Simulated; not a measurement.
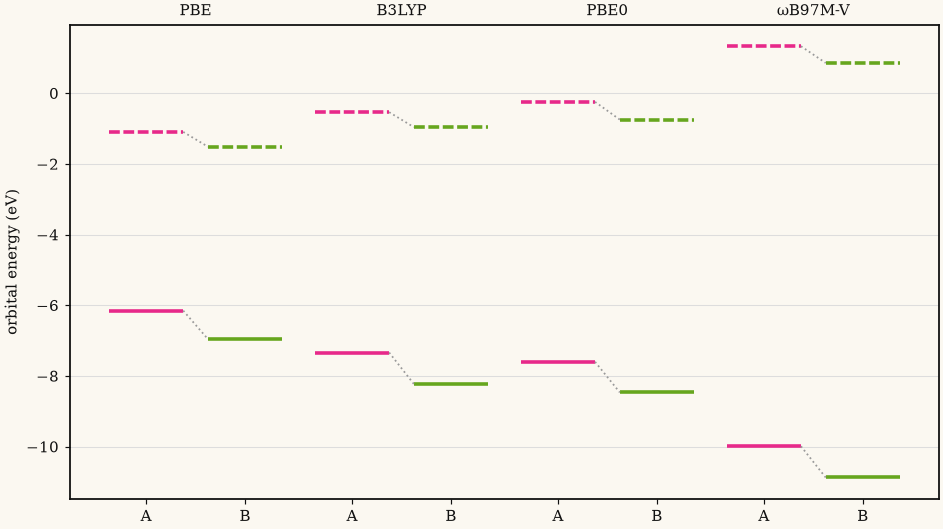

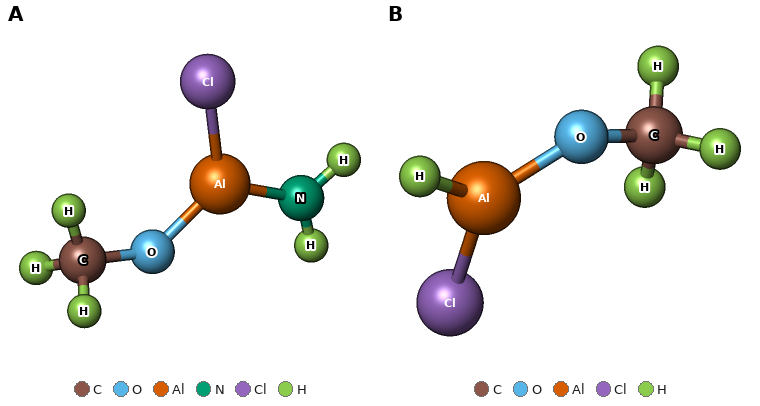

One change: A, CH₅AlClNO (SMILES C[O][Al]([NH2])[Cl]), becomes B, CH₄AlClO (SMILES C[O][AlH][Cl]). NH₂ on Al is replaced by H. HOMO (solid) and LUMO (dashed) computed in def2-TZVPP at PBE0-D4/def2-TZVP geometries, both minima by their frequencies, gas phase. Empty levels above zero depend strongly on the basis.

**What does the change do to HOMO and LUMO?**

PBE: the HOMO falls by 0.81 eV, the LUMO falls by 0.42 eV, and the separation goes from 5.06 to 5.44 eV. B3LYP: the HOMO falls by 0.89 eV, the LUMO falls by 0.42 eV, and the separation goes from 6.80 to 7.27 eV. PBE0: the HOMO falls by 0.87 eV, the LUMO falls by 0.50 eV, and the separation goes from 7.36 to 7.72 eV. ωB97M-V: the HOMO falls by 0.88 eV, the LUMO falls by 0.47 eV, and the separation goes from 11.32 to 11.73 eV.

**Do the functionals agree on the effect?**

They agree on the direction for both levels; the HOMO shift lies between −0.89 and −0.81 eV and the LUMO shift between −0.50 and −0.42 eV, while the separations themselves differ by up to 6.3 eV between functionals.

Known limits of this run: one conformer of each flexible molecule.
